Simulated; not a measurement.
# Travelling and decaying states in TlNO₃

TlNO₃ in the orthorhombic space group Immm, a = 5.547 Å, b = 6.971 Å and c = 7.676 Å. The states were computed for this cell by LDA. Shown are waves along the normal of the (001) plane, without any component across it: on the right those that travel, on the left how fast the others decay. Energies count from the highest filled level.

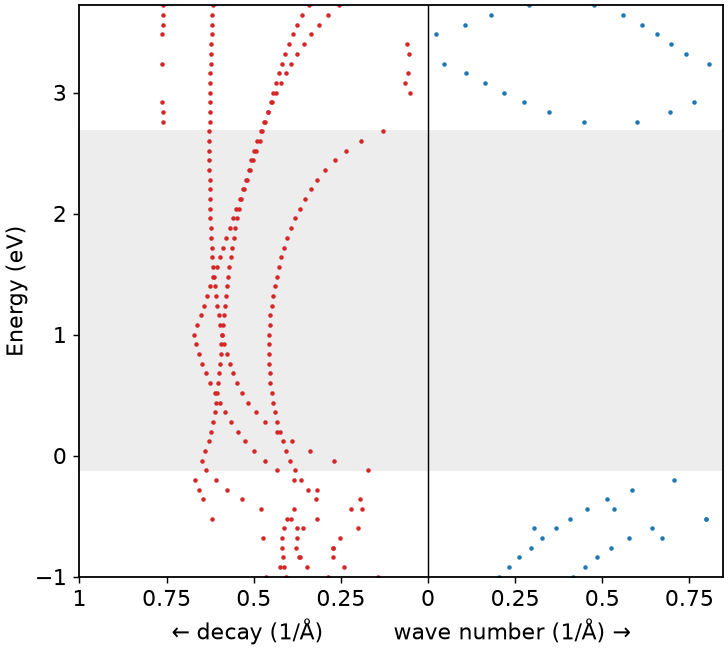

In the shaded range no wave travels along this direction; there every state dies off. The slowest one falls off by a factor e over 2.2 Å where it decays the fastest, 1.0 eV above the lower edge of that range. The chance to tunnel goes with the square of the amplitude: a layer 1.5 nm thick passes of the order of exp(−2 × 0.46 × 15) = 1 × 10⁻⁶ of the waves at that energy. LDA makes the gap too small as a rule, and with it the decay. The run says nothing on whether this crystal structure is the stable one.

Run time: 92 s on 2 threads of Intel Xeon Platinum 8375C at 2.90GHz (Ice Lake), shared host (SCF and transmission, LDA, TlNO3, 10 atoms, k-mesh 6×6×6, cutoff 420 eV).
